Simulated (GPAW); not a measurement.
# O K ELNES/XANES of Sr2Mn2O5 (Cmmm) from DFT

What does one-electron theory with a core hole give for the O K edge of Sr2Mn2O5 (Cmmm)?

Method: X-ray absorption from dipole matrix elements to empty bands, plane-wave PAW LDA, in GPAW 26.7.0.

**1. Set-up**

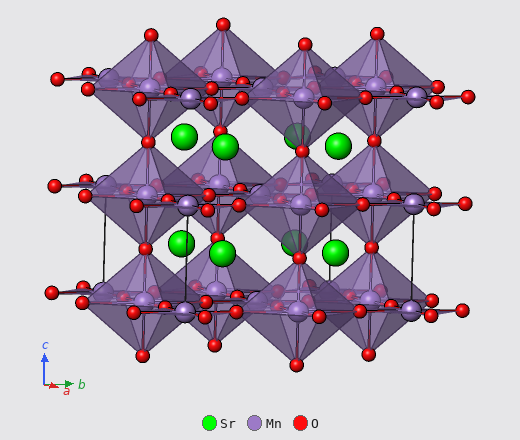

The starting structure, seen slightly off an axis (strontium green, manganese light purple, oxygen red). 1×1×2 cells are drawn. This picture shows the conventional cell, with its axes. Some periodic images of atoms are drawn too.

As a file:

```xyz
9
Lattice="3.9049 -4.1930 0.0000 3.9049 4.1930 0.0000 0.0000 0.0000 3.7058" Properties=species:S:1:pos:R:3 pbc="T T T"
Sr    1.9524   -2.0965    1.8529
Sr    1.9524    2.0965    1.8529
Mn    3.9049    0.0000    0.0000
Mn    0.0000    0.0000    0.0000
O     3.9049    2.2896    0.0000
O     3.9049   -2.2896    0.0000
O     5.9085    0.0000    0.0000
O     1.9013    0.0000    0.0000
O     3.9049    0.0000    1.8529
```

**2. Ground state of the crystal**

A plain self-consistent run shows whether there is a gap and which moments survive; both decide the set-up of the core-hole run.

Input file scf.py:

```python
import numpy as np
from ase import Atoms
from ase.parallel import parprint, paropen
from gpaw import GPAW, PW, FermiDirac, Mixer, MixerDif, setup_paths
from gpaw.test import gen
setup_paths.insert(0, '.')
gen('O', name='nch1s', xcname='LDA', corehole=(1, 0, 0), write_xml=True)
from gpaw.mpi import world
world.barrier()

atoms = Atoms('Sr2Mn2O5',
    cell=[[3.9048975, -4.19304, 0],
     [3.9048975, 4.19304, 0],
     [0, 0, 3.7057635]],
    scaled_positions=[[0.5, 0, 0.5],
     [0, 0.5, 0.5],
     [0.5, 0.5, 0],
     [0, 0, 0],
     [0.22697925, 0.77302075, 0],
     [0.77302075, 0.22697925, 0],
     [0.756553, 0.756553, 0],
     [0.243447, 0.243447, 0],
     [0.5, 0.5, 0.5]],
    magmoms=[0.0, 0.0, 4.0, 4.0, 0.0, 0.0, 0.0, 0.0, 0.0],
    pbc=True)
atoms.calc = calc = GPAW(legacy_gpaw=True, mode=PW(500), xc='LDA', setups={4: 'nch1s'},
    kpts={'size': (3, 3, 5), 'gamma': True}, occupations=FermiDirac(0.05),
    charge=0, mixer=MixerDif(0.05, 8, 50), maxiter=150,
    convergence={'density': 0.0001}, txt='scf.txt')
energy = atoms.get_potential_energy() + calc.get_reference_energy()
ef = calc.get_fermi_level()
out = dict(energy=energy, fermi=ef, forces=atoms.get_forces().tolist(), magmoms=atoms.get_magnetic_moments().tolist())
parprint(f'all-electron energy {energy:.4f} eV, Fermi level {ef:.4f} eV')
ev = np.array([[calc.get_eigenvalues(k, s) for k in range(len(calc.get_ibz_k_points()))] for s in range(calc.get_number_of_spins())])
out['homo'], out['lumo'], out['counts'] = ev[ev < ef].max(), ev[ev > ef].min(), sorted(set((ev < ef).sum((0, 2)).tolist()))
out['filled'] = (ev[:, 0] < ef).sum(1).tolist()
import json
with paropen('out.json', 'w') as f:
    json.dump(out, f)
```

Command:

```
> OMP_NUM_THREADS=1 mpirun -n 4 gpaw python scf.py
```

Numbers of over 12 decimals in the logs are rounded to 6 here.

The program printed:

```text
Input parameters:
  convergence: {density: 0.0001}
  kpts: {gamma: True,
         size: (3, 3, 5)}
  maxiter: 150
  mixer: {backend: pulay,
          beta: 0.05,
          method: difference,
          nmaxold: 8,
          weight: 50}
  mode: {ecut: 500.0,
         name: pw}
  occupations: {fixmagmom: False,
                name: fermi-dirac,
                width: 0.05}
  setups: {4: nch1s}

Initialize ...

[... PAW data sets ...]

Reference energy: -245843.954417  # eV

Spin-polarized calculation.
Initial magnetic moment: 8.000000

[... convergence settings ...]
Symmetries present (total): 4
  [... symmetry matrices ...]

45 k-points: 3 x 3 x 5 Monkhorst-Pack grid
12 k-points in the irreducible part of the Brillouin zone
       k-points in crystal coordinates                weights
   0:     0.00000000    0.00000000    0.00000000          1/45
   1:     0.00000000    0.00000000    0.20000000          2/45
   2:     0.00000000    0.00000000    0.40000000          2/45
   3:     0.33333333   -0.33333333    0.00000000          2/45
   4:     0.33333333   -0.33333333    0.20000000          4/45
   5:     0.33333333   -0.33333333    0.40000000          4/45
   6:     0.33333333    0.00000000    0.00000000          4/45
   7:     0.33333333    0.00000000    0.20000000          8/45
   8:     0.33333333    0.00000000    0.40000000          8/45
   9:     0.33333333    0.33333333    0.00000000          2/45
          ...
  11:     0.33333333    0.33333333    0.40000000          4/45

Wave functions: Plane wave expansion
  Cutoff energy: 500.000 eV
  Number of coefficients (min, max): 3067, 3100
  Pulay-stress correction: 0.000000 eV/Ang^3 (de/decut=0.000000)
  Using FFTW library
  Wavefunction extrapolation:
    Improved wavefunction reuse through dual PAW basis

Occupation numbers: Fermi-Dirac:
  width: 0.0500  # eV

Eigensolver
   Davidson(niter=2)

Densities:
  Coarse grid: 30*30*20 grid
  Fine grid: 60*60*40 grid
  Total Charge: 0.000000

Density mixing:
  Method: difference
  Backend: pulay
  Linear mixing parameter: 0.05
  old densities: 8
  Width of damping distribution: 1.1
  Damping of long wavelength oscillations: 50

[... Hamiltonian set-up ...]
Number of atoms: 9
Number of atomic orbitals: 56
Number of bands in calculation: 56
Number of valence electrons: 80
Bands to converge: occupied

... initialized

Initializing position-dependent things.

Density initialized from atomic densities
Creating initial wave functions:
  56 bands from LCAO basis set

              Sr
                  O
            Sr     O
        Mn   O    Mn   O
                O

Atomic positions and initial magnetic moments

Positions:
   0 Sr     1.952449   -2.096520    1.852882    ( 0.0000,  0.0000,  0.0000)
   1 Sr     1.952449    2.096520    1.852882    ( 0.0000,  0.0000,  0.0000)
   2 Mn     3.904898    0.000000    0.000000    ( 0.0000,  0.0000,  4.0000)
   3 Mn     0.000000    0.000000    0.000000    ( 0.0000,  0.0000,  4.0000)
   4 O      3.904898    2.289574    0.000000    ( 0.0000,  0.0000,  0.0000)
   5 O      3.904898   -2.289574    0.000000    ( 0.0000,  0.0000,  0.0000)
   6 O      5.908524   -0.000000    0.000000    ( 0.0000,  0.0000,  0.0000)
   7 O      1.901271   -0.000000    0.000000    ( 0.0000,  0.0000,  0.0000)
   8 O      3.904898    0.000000    1.852882    ( 0.0000,  0.0000,  0.0000)

Unit cell:
           periodic     x           y           z      points  spacing
  1. axis:    yes    3.904898   -4.193040    0.000000    30     0.1905
  2. axis:    yes    3.904898    4.193040    0.000000    30     0.1905
  3. axis:    yes    0.000000    0.000000    3.705764    20     0.1853

  Lengths:   5.729730   5.729730   3.705764
  Angles:   90.000000  90.000000  94.075701

Effective grid spacing dv^(1/3) = 0.1889

iter:   1   -78.167578                   +8.0189
iter:   2   -76.513977   -0.94  -1.07    +7.9560
iter:   3   -73.090290   -0.98  -1.14    +7.9204
iter:   4   -73.065189   -2.27  -1.45    +7.9025
iter:   5   -74.907889   -1.28  -1.46    +7.6991
iter:   6   -72.891013   -1.69  -1.56    +7.4883
iter:   7   -72.765810   -2.50  -1.88    +7.4598
iter:   8   -72.772831   -3.82  -2.00    +7.4265
iter:   9   -72.733078c  -2.70  -2.02    +7.2645
iter:  10   -72.712576   -3.34  -2.36    +7.3563
iter:  11   -72.718515c  -3.90  -2.62    +7.4268
iter:  12   -72.716078c  -4.06  -2.76    +7.4305
iter:  13   -72.716270c  -5.18  -2.91    +7.4506
iter:  14   -72.717782c  -4.73  -2.96    +7.5098
iter:  15   -72.719060c  -4.75  -2.96    +7.4891
iter:  16   -72.715556c  -4.28  -2.83    +7.5241
[...]
iter:  32   -72.714752c  -7.50c -3.53    +7.4876
iter:  33   -72.714797c  -5.78  -3.53    +7.4900
iter:  34   -72.714819c  -6.13  -3.85    +7.4874
iter:  35   -72.714949c  -6.91  -4.00    +7.4963
iter:  36   -72.715290c  -6.22  -4.19c   +7.5221
iter:  37   -72.715190c  -5.86  -4.04c   +7.5375
iter:  38   -72.715136c  -7.14  -4.33c   +7.5269
iter:  39   -72.715095c  -6.83  -4.33c   +7.5178
iter:  40   -72.715096c  -8.35c -4.46c   +7.5189

Converged after 40 iterations.

Dipole moment: (-0.000000, 0.000000, 0.000000) |e|*Ang

Total magnetic moment: (0.000000, 0.000000, 7.518867)
Local magnetic moments:
   0 Sr ( 0.000000,  0.000000,  0.005513)
   1 Sr ( 0.000000,  0.000000,  0.005513)
   2 Mn ( 0.000000,  0.000000,  3.228171)
   3 Mn ( 0.000000,  0.000000,  3.252287)
   4 O  ( 0.000000,  0.000000,  0.066319)
   5 O  ( 0.000000,  0.000000,  0.066319)
   6 O  ( 0.000000,  0.000000,  0.069298)
   7 O  ( 0.000000,  0.000000,  0.069298)
   8 O  ( 0.000000,  0.000000,  0.099961)

Energy contributions relative to reference atoms: (reference = -245843.954417)

Kinetic:        +24.040781
Potential:      -23.774018
External:        +0.000000
XC:             -72.705248
Entropy (-ST):   -0.031575
Local:           -0.260824
SIC:             +0.000000
--------------------------
Free energy:    -72.730884
Extrapolated:   -72.715096

Spin contamination: 0.078905 electrons
Showing only first 2 kpts
                      Up                     Down
 Kpt  Band  Eigenvalues  Occupancy  Eigenvalues  Occupancy
  0    38      4.31407    1.00000      6.54965    0.00000
  0    39      4.64821    1.00000      6.55725    0.00000
  0    40      4.67792    1.00000      7.46977    0.00000
  0    41      5.32315    0.99995      7.94679    0.00000

  1    38      4.70295    1.00000      7.02434    0.00000
  1    39      4.70341    1.00000      7.12371    0.00000
  1    40      4.75006    1.00000      7.51191    0.00000
  1    41      5.35596    0.99991      7.97284    0.00000

Fermi level: 5.82073

No gap
No difference between direct/indirect transitions

Forces in eV/Ang:
  0 Sr    0.00000    0.00000    0.00000
  1 Sr   -0.00000    0.00000    0.00000
  2 Mn    0.00000    0.00000    0.00000
  3 Mn    0.00000   -0.00000    0.00000
  4 O     0.00000    0.02142    0.00000
  5 O     0.00000   -0.02142    0.00000
  6 O    -0.25186    0.00000    0.00000
  7 O     0.25186    0.00000    0.00000
  8 O     0.00000    0.00000    0.00000
Scalar-relativistic atomic LDA calculation for O (Oxygen, Z=8)
Core hole in 1s state (1s occupation: 2.0)
300 radial gridpoints.
|------------------------------------------------|
|------------------------------------------------|
[... the atom generator's iteration count ...]

Energy contributions:
-------------------------
Kinetic:      +74.266897
XC:            -7.772280
Potential:   -141.018865
-------------------------
Total:        -74.524248

state      eigenvalue         ekin         rmax
-----------------------------------------------
1s^2.0 :   -18.772897    28.821965        0.130
2s^2.0 :    -0.872866     3.204810        0.874
2p^4.0 :    -0.337925     2.553337        0.813
-----------------------------------------------
(units: Bohr and Hartree)

Generating PAW setup
Kinetic energy of the core from tauc = 57.689706
Cutoffs:
rc(s)=1.300
rc(p)=1.130
rc(d)=1.170
rc(vbar)=1.300
rc(comp)=1.260
rc(nct)=1.300

Kinetic energy of the core states: 57.643930
Charge: 0.0
Core electrons: 2.0
Valence electrons: 6.0
Pseudo-core charge: 0.000776
Shape function alpha=6.299
Pseudo-electron charge 5.666261
state    eigenvalue         norm
--------------------------------
2s(2) :    -0.872866     1.079797
*s    :     0.127134
2p(4) :    -0.337925     0.876472
*p    :     0.662075
*d    :     0.000000
--------------------------------

Diagonalizing with gridspacing h=0.050

state   all-electron     PAW
-------------------------------
2s:      -0.872866    -0.873954
2p:      -0.337925    -0.341740
*d:                    0.050276
*f:                    0.077289
-------------------------------
all-electron energy -245916.6695 eV, Fermi level 5.8207 eV
```

The job ended after 51 s (4 MPI ranks of Arm Neoverse V2, shared host; peak memory 0.31 GiB; 3.4 min of CPU time).

The mesh shows no gap, so the system is treated as a metal and the core electron is put at the Fermi level (neutral cell).

Site moments (μB): 0.01, 0.01, 3.23, 3.25, 0.07, 0.07, 0.07, 0.07, 0.10.

**3. Supercell without a hole, the energy reference**

The photon energy needs a difference of total energies, so the cell and mesh of the coming hole run are first run without a hole.

scf.py, as its differences from that of step 2:

```diff
@@ -10,19 +10,28 @@
 
-atoms = Atoms('Sr2Mn2O5',
-    cell=[[3.9048975, -4.19304, 0],
-     [3.9048975, 4.19304, 0],
-     [0, 0, 3.7057635]],
-    scaled_positions=[[0.5, 0, 0.5],
-     [0, 0.5, 0.5],
+atoms = Atoms('Sr4Mn4O10',
+    cell=[[3.9048975, -4.19304, 3.7057635],
+     [3.9048975, 4.19304, 3.7057635],
+     [-3.9048975, -4.19304, 3.7057635]],
+    scaled_positions=[[0.5, 0, 0],
+     [0.5, 0.5, 0.5],
+     [0, 0.5, 0],
+     [0, 0, 0.5],
+     [0.5, 0, 0.5],
      [0.5, 0.5, 0],
      [0, 0, 0],
+     [0, 0.5, 0.5],
+     [0.22697925, 0.27302075, 0.5],
      [0.22697925, 0.77302075, 0],
+     [0.77302075, 0.72697925, 0.5],
      [0.77302075, 0.22697925, 0],
-     [0.756553, 0.756553, 0],
-     [0.243447, 0.243447, 0],
-     [0.5, 0.5, 0.5]],
-    magmoms=[0.0, 0.0, 4.0, 4.0, 0.0, 0.0, 0.0, 0.0, 0.0],
+     [0.756553, 0, 0.243447],
+     [0.756553, 0.5, 0.743447],
+     [0.243447, 0, 0.756553],
+     [0.243447, 0.5, 0.256553],
+     [0.5, 0.25, 0.75],
+     [0.5, 0.75, 0.25]],
+    magmoms=[0.0, 0.0, 0.0, 0.0, 4.0, 4.0, 4.0, 4.0, 0.0, 0.0, 0.0, 0.0, 0.0, 0.0, 0.0, 0.0, 0.0, 0.0],
     pbc=True)
-atoms.calc = calc = GPAW(legacy_gpaw=True, mode=PW(500), xc='LDA', setups={4: 'nch1s'},
-    kpts={'size': (3, 3, 5), 'gamma': True}, occupations=FermiDirac(0.05),
+atoms.calc = calc = GPAW(legacy_gpaw=True, mode=PW(500), xc='LDA', setups={8: 'nch1s'},
+    kpts={'size': (3, 3, 3), 'gamma': True}, occupations=FermiDirac(0.1),
     charge=0, mixer=MixerDif(0.05, 8, 50), maxiter=150,
```

The program printed:

```text
Input parameters:
  convergence: {density: 0.0001}
  kpts: {gamma: True,
         size: (3, 3, 3)}
  maxiter: 150
  mixer: {backend: pulay,
          beta: 0.05,
          method: difference,
          nmaxold: 8,
          weight: 50}
  mode: {ecut: 500.0,
         name: pw}
  occupations: {fixmagmom: False,
                name: fermi-dirac,
                width: 0.1}
  setups: {8: nch1s}

Initialize ...

[...]
2s(2) :    -0.872866     1.079797
*s    :     0.127134
2p(4) :    -0.337925     0.876472
*p    :     0.662075
*d    :     0.000000
--------------------------------

Diagonalizing with gridspacing h=0.050

state   all-electron     PAW
-------------------------------
2s:      -0.872866    -0.873954
2p:      -0.337925    -0.341740
*d:                    0.050276
*f:                    0.077289
-------------------------------
all-electron energy -491833.3836 eV, Fermi level 5.8312 eV
[key lines of the parts left out:]
Converged after 27 iterations.
Dipole moment: (-0.000000, -0.000000, -0.000000) |e|*Ang
Free energy:   -145.592389
Fermi level: 5.83117
```

Wall time 2.4 min (4 MPI ranks); peak memory 0.56 GiB; 9.5 min of CPU time.

Reference energy: -491833.384 eV with the cores included.

[end of part 1 of 3]

[Banner, clock and machine lines of the logs are left out without a mark of their own.]

[Logs are printed without paths, hosts, clocks, repeated set-up lines and the standing remarks that a program may print on its own settings, such as how far it seeks lower states.]

[Hosts, paths, dates, database ids (printed as entryN), source tags and the programs' standing remarks are cut or masked in the printed files.]

[Lists of maxima count a maximum above −3 eV only where it reaches 4 % of the highest in the window and stands out from its surroundings by 2 % of it (1.5 % where it reaches 55 %); shoulders and weaker maxima are passed over, and of the rest the first, up to two pre-edge ones and the few strongest are named.]
